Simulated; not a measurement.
Na2C: single-point calculation

Na2C (I4/mmm, 3 atoms in the cell), computed with DFT PBE, scalar-relativistic, plane waves, PAW, no spin polarisation.

The structure was built on a prototype by a generator; it need not be a known phase. It belongs to a series of runs on one base structure; here: MoSi2 (C11b) type (I4/mmm, No. 139). Figures and captions count atoms from 1; the log counts them from 0 in places.

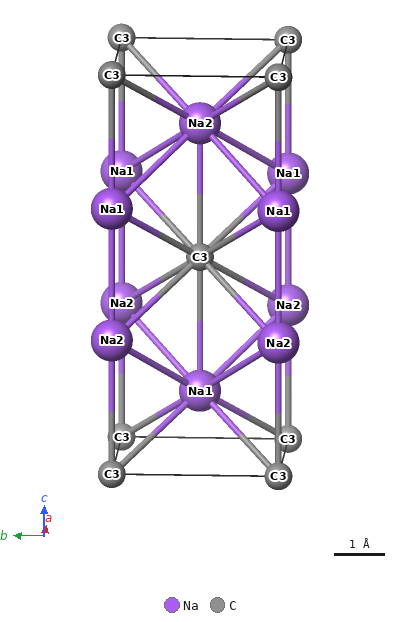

Fig. 1: The structure (ball-and-stick view of the cell 2 times as large as that of the calculation, set on its symmetry axes, seen at an oblique angle; atoms are numbered from 1 in the order of the input). Near neighbours in the crystal (not all of them lie inside the picture): Na has 5 C at 2.75 to 2.78 Å and 5 Na at 2.73 to 2.77 Å; C has 10 Na at 2.75 to 2.78 Å.

## Results in brief

```tsv
quantity	value
outcome	converged
space group (tolerance 0.01 Å)	I4/mmm (139)
electrons treated	22
free energy	−3219.4597 eV
Fermi energy	4.513 eV
gap on the k-point mesh	none (metallic)
pressure	0.81 GPa
largest force (length of the vector)	0.703 eV/Å
hardware	1 thread of Arm Neoverse V2, 112 GiB of memory available, shared host
wall time	2.7 s
peak memory	0.31 GiB
```

## Input file
```yaml
crystal:
  lattice:
    - [-1.6887678911, 1.6887678911, 4.1427587328]
    - [1.6887678911, -1.6887678911, 4.1427587328]
    - [1.6887678911, 1.6887678911, -4.1427587328]
  atoms:
    - { symbol: Na, position: [0.665, 0.665, 0.0] }
    - { symbol: Na, position: [0.335, 0.335, 0.0] }
    - { symbol: C, position: [0.0, 0.0, 0.0] }
basis:
  ecutwfc: 420
kpoints:
  mp_grid: { grid: [8, 8, 8] }
hamiltonian:
  xc: pbe
scf:
  occupations: { method: gaussian, width: 0.1 }
  lower_state_search: "off"
output:
  forces: true
  stress: true
  eigenvalues: true
```

Run as:
```bash
dft run input.yaml --threads 1 --pin off --max-ram 2560MiB --backend cpu --events-out ev --progress --plain --runs-dir out
```

## The program's output
```
basis.fft_grid_basis auto: the FFT boxes are laid along the combinations [[1, 0, 1], [0, 1, 1], [0, 0, 1]] of the cell's own vectors, 3.378, 3.378 and 4.782 Å long. The dense box has 24×24×32 points. Along the cell's own vectors, as sized, it would have 32×32×32, 1.78 times as many. Of the 16 symmetry operations that the crystal satisfies within crystal.symmetry.tolerance (time reversal apart; of a slab, those that keep its plane) the dense box along the cell's own vectors carries 16, and the one as laid loses 12 of those. basis.fft_grid_basis: typed keeps the cell's own vectors: state it where this run's energies or levels are differenced outside the engine with another run's, or held beside a run that keeps those vectors.
Engine: dft, aarch64-unknown-linux-gnu
Pseudopotentials: kind: paw
Pseudopotential: Na, paw, valence charge 9, recommended cutoff 420 eV (normal), Na.paw
Pseudopotential: C, paw, valence charge 4, recommended cutoff 420 eV (normal), C.paw
Functional definition: PBE
  parameter kappa = 0.804
  parameter beta = 0.06672455060314922
  exchange = pbe_x(kappa = kappa, mu = beta*pi^2/3)
  correlation = pbe_c(beta = beta)
Crystal: 3 atoms, lattice volume = 47.260 Å³
Basis set: ecut = 420 eV, 897 PW (Γ), FFT grids on a1+a3, a2+a3, a3, exchange–correlation on 48×48×64 points (8 copies of the dense FFT grid, shifted against one another)
Bands: 15, of which v1, the nominal top of the filled ones, is band 11 counted from 1 (10 counted from 0)
Symmetry: 16 space group operations
Space group: I4/mmm (ITA 139), of the structure as read, at distance tolerance 3.6e-5 Å
k-points: 59 of 512
Non-local potential: Na, projectors of the file, l = 0: 3, l = 1: 2, l = 2: 1
Non-local potential: C, projectors of the file, l = 0: 2, l = 1: 2, l = 2: 1
PAW form: soft (Blöchl's): semilocal exchange-correlation on the pseudo side does not see the compensation charge
PAW one-centre angular grid: Na, 110 points (default); XC on 64 Gauss nodes
PAW one-centre angular grid: C, 110 points (default); XC on 64 Gauss nodes
Initial density: superposition of atomic densities (neutral atoms: chi_scale 0, normalization atom), corrected by the library's trained network
Initial wavefunctions: pseudopotential atomic-orbital guess
Functional: x = pbe(κ = 0.804, μ = 0.2195149727645171), c = pbe(β = 0.06672455060314922)
SCF iter   1: F=—  HF=-3219.462276 eV  |F-HF|=—  |Δ(HF+E_count)|=         —  Δρ=2.48e-3  dr2=7.16e-3  ethr=1.77e-3  ⟨swp⟩=5.4  Hψ=4075  notcnv=0
preconditioner: auto → Kerker (q_TF=auto, 2.402 Å⁻¹)  [metal: Δε(μ)=0.023 eV  Ē_g=8.165 eV  σ=0.100 eV  W_gap=0.13  n_scr=10 (ndim 8)  ℏωp=13.2 eV  f_vac=0.000  D(μ)=3.00/eV (n_scr^D=32)]
SCF iter   2: F=—  HF=-3219.460409 eV  |F-HF|=—  |Δ(HF+E_count)|=   1.87e-3  Δρ=1.47e-3  dr2=2.96e-3  ethr=3.26e-5  ⟨swp⟩=1.2  Hψ=1371  notcnv=0
SCF iter   3: F=—  HF=-3219.459887 eV  |F-HF|=—  |Δ(HF+E_count)|=   5.21e-4  Δρ=8.40e-4  dr2=3.36e-4  ethr=1.35e-5  ⟨swp⟩=1.9  Hψ=1011  notcnv=0
SCF iter   4: F=—  HF=-3219.459790 eV  |F-HF|=—  |Δ(HF+E_count)|=   9.75e-5  Δρ=3.00e-4  dr2=8.61e-5  ethr=1.53e-6  ⟨swp⟩=2.0  Hψ=1322  notcnv=0
SCF iter   5: F=—  HF=-3219.459731 eV  |F-HF|=—  |Δ(HF+E_count)|=   5.88e-5  Δρ=1.32e-4  dr2=9.15e-6  ethr=3.91e-7  ⟨swp⟩=1.8  Hψ=1024  notcnv=0
SCF iter   6: F=—  HF=-3219.459731 eV  |F-HF|=—  |Δ(HF+E_count)|=   1.15e-7  Δρ=7.13e-5  dr2=3.33e-6  ethr=4.16e-8  ⟨swp⟩=2.3  Hψ=1384  notcnv=0
SCF iter   7: F=—  HF=-3219.459730 eV  |F-HF|=—  |Δ(HF+E_count)|=   8.38e-7  Δρ=1.80e-5  dr2=1.84e-7  ethr=1.51e-8  ⟨swp⟩=1.9  Hψ=1011  notcnv=0
SCF iter   8: F=-3219.459730 eV  HF=-3219.459730 eV  |F-HF|=1.92e-9  |Δ(HF+E_count)|=   4.44e-8  Δρ=3.22e-6  dr2=4.76e-9  ethr=4.55e-10  ⟨swp⟩=4.7  Hψ=2768  notcnv=0
the search or the solves at the SCF's close seem to have found levels that the self-consistency loop had missed (the run counts 1). By its estimate they hold under 1e-12 electrons; where the run keeps them, the occupations were computed again with them
SCF 1 converged in 8 iterations: F = -3219.459730 eV  dr2 = 4.76e-9
  greatest PAW one-centre occupation: 0.999 electrons in one spin orbital (limit 2), on the Na atom at site 1 (counted from 0), in its partial waves of l = 0
```

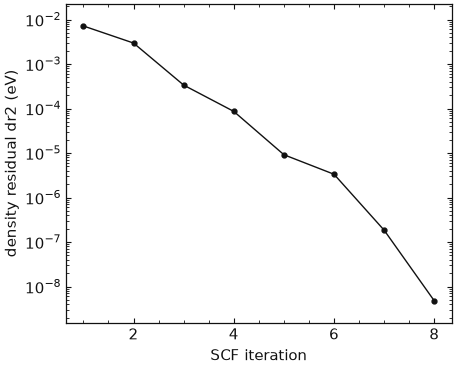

Fig. 2: Convergence of the self-consistent field: density residual dr2 against the SCF iteration. The residual falls at every step.

```
SCF converged after 8 iterations
Free energy (F): -3219.459730 eV
Harris-Foulkes:  -3219.459730 eV  (|F-HF|=1.92e-9)
Internal energy: -3219.444291 eV  (E = F + TS)
E sigma→0 (E₀):  -3219.452011 eV
Entropy (-TS):   -0.015439 eV (-5.146 meV/atom)
Fermi energy:    4.512945 eV
--- Per-component energies (eV) ---
  E_band       = -412.449735
  E_kinetic    = 320.837618
  E_local      = -2535.778592  (includes V_loc(G=0)·N_el)
  E_nonlocal   = 258.540324
  E_hartree    = 892.224674
  E_xc         = -123.705165
  E_vxc        = -156.601865  (∫ρ·V_xc dr)
  E_paw        = -623.864414  (= ΣΔE_a)
  E_vpaw       = -83.896086  (= ΣTr[D̂ρ^β])
  E_aug_tail   = -0.000049  (compensation charges beyond the density's cutoff)
  E_ewald      = -1407.698689
  E_smearing   = -0.015439  (= −TS)
  E_closure    = -0.000000  (closes the sum)
  Σ components = -3219.459730   (vs F -3219.459730, Δ=0.00e0)
--- Forces (eV/Å), atoms counted from 1 ---
  atom   1  Na     0.00000000    -0.00000000    -0.70269008
  atom   2  Na    -0.00000000    -0.00000000     0.70269008
  atom   3  C      0.00000000     0.00000000    -0.00000000
  max |Σ_I F_I| component: 2.22e-16 eV/Å
--- Stress (GPa, compression-positive) ---
        1.498757       0.000000       0.000000
        0.000000       1.498757      -0.000000
        0.000000       0.000000      -0.576989
  P = ⅓ Tr σ = 0.8068 GPa (8.068 kbar)
--- Band table (eV; the first three rows and the last of 59) ---
  k-point 0: bands = ["-47.2993", "-47.2268", "-19.3097", "-19.2496", "-19.2496", "-19.1014", "-19.1014", "-19.0632", "-4.5710", "4.0340", "5.8598", "5.8598", "5.9920", "12.1396", "13.6179"]
  k-point 1: bands = ["-47.2943", "-47.2302", "-19.3150", "-19.2622", "-19.2418", "-19.1269", "-19.1033", "-19.0538", "-4.3485", "4.1674", "4.8638", "5.4076", "6.9005", "11.9682", "12.8667"]
  k-point 2: bands = ["-47.2823", "-47.2384", "-19.3307", "-19.2926", "-19.2112", "-19.1831", "-19.1082", "-19.0424", "-3.7888", "3.9267", "4.4402", "4.5316", "8.0371", "10.3528", "13.4420"]
  k-point 58: bands = ["-47.2837", "-47.2424", "-19.2689", "-19.2689", "-19.2274", "-19.1576", "-19.0825", "-19.0825", "-4.1905", "1.7463", "5.8023", "5.8023", "9.8951", "10.8885", "11.8245"]
```

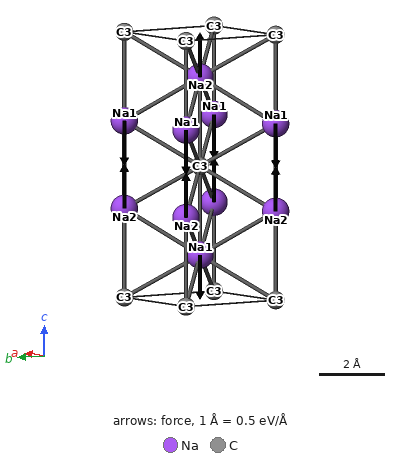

Fig. 3: Forces on the atoms as black arrows (ball-and-stick view of the cell 2 times as large as that of the calculation, set on its symmetry axes, seen at an oblique angle; atoms are numbered from 1 in the order of the input). The largest act on Na1, Na2 (0.70 eV/Å). The geometry is not a stationary point of this energy.

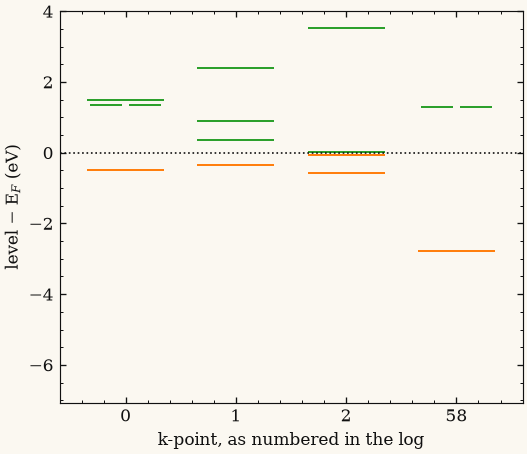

Fig. 4: Kohn–Sham levels near the Fermi level (dotted) at the few k-points that the log prints; levels within 0.02 eV of each other stand side by side. The system is metallic on the full mesh.
